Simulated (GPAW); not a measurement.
# Across a slab of Te

Te, trigonal, space group P3₁21 (No. 152); a = 4.499 Å and c = 5.940 Å. An unrelaxed 11.9 Å thick slab with its faces normal to [001] was run with PBE in GPAW. The curves are averages over planes parallel to the faces: above, the electron density less that of free spherical atoms; below, what this does to the electrostatic potential. Grey lines mark the atomic planes; the vacuum lies on both sides.

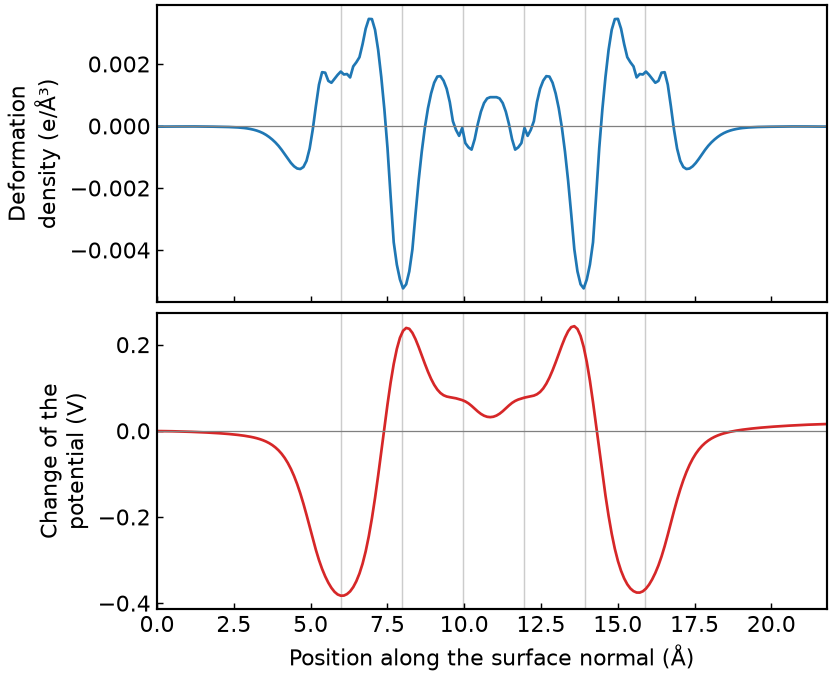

Averaged over the slab the potential changes by −0.09 V. Superposed free atoms alone have a mean inner potential of 15.13 V, so the slab comes to 15.04 V. An electron wave that passes through is shifted in phase by this potential, which is how electron holography measures it.

Values given without a source come from calculations.

What the underlying runs cost (GPAW, PBE, Te, cutoff 450 eV), all on 8 MPI ranks of Arm Neoverse N1, shared host:

| run | atoms | k-mesh | wall time |
| --- | --- | --- | --- |
| SCF and density | 3 | 5×5×3 | 8.5 s |
| slab of the crystal | – | 4×2×1 | 42 s |
